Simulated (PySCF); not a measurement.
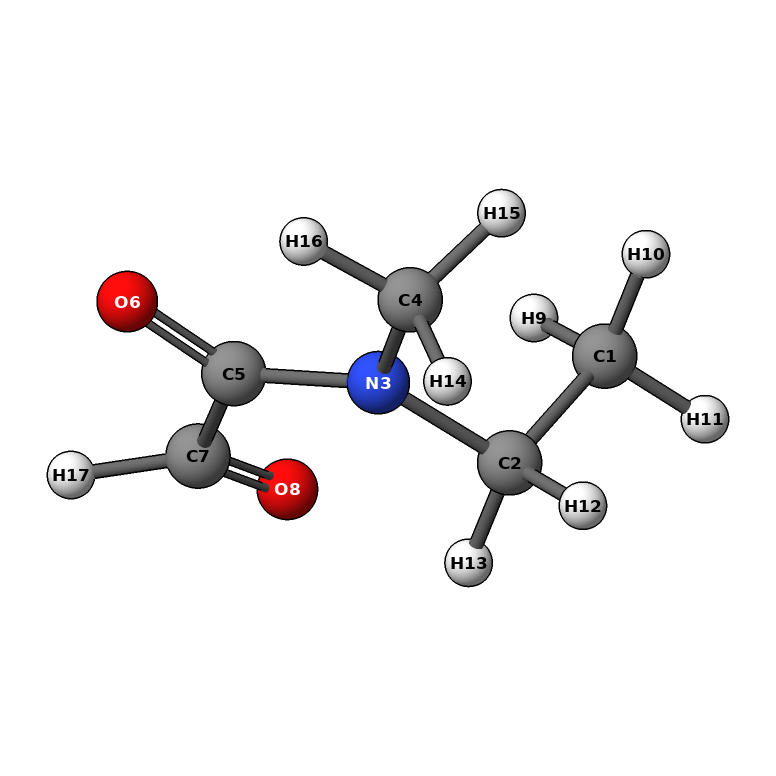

The questions are on isotropic NMR shieldings of the C atoms. The geometry was computed by an optimisation with GFN2-xTB. No frequency run is at hand to confirm it as a minimum. Level of theory: GIAO PBE0/pcSseg-1 NMR shielding, non-relativistic, gas phase (PySCF 2.14.0).

Give the isotropic NMR shieldings of the C atoms atom by atom.

| atom | σ (ppm) |
| --- | --- |
| C1 | 170.6 |
| C2 | 140.7 |
| C4 | 153.4 |
| C5 | 22.1 |
| C7 | −12.5 |

Run time: the PBE0/pcSseg-1 NMR shielding run behind this (17 atoms in its input) needed 26 s on one thread of Arm Neoverse V1, with a peak memory of 0.83 GiB. The host was shared with other jobs, which can slow a run.
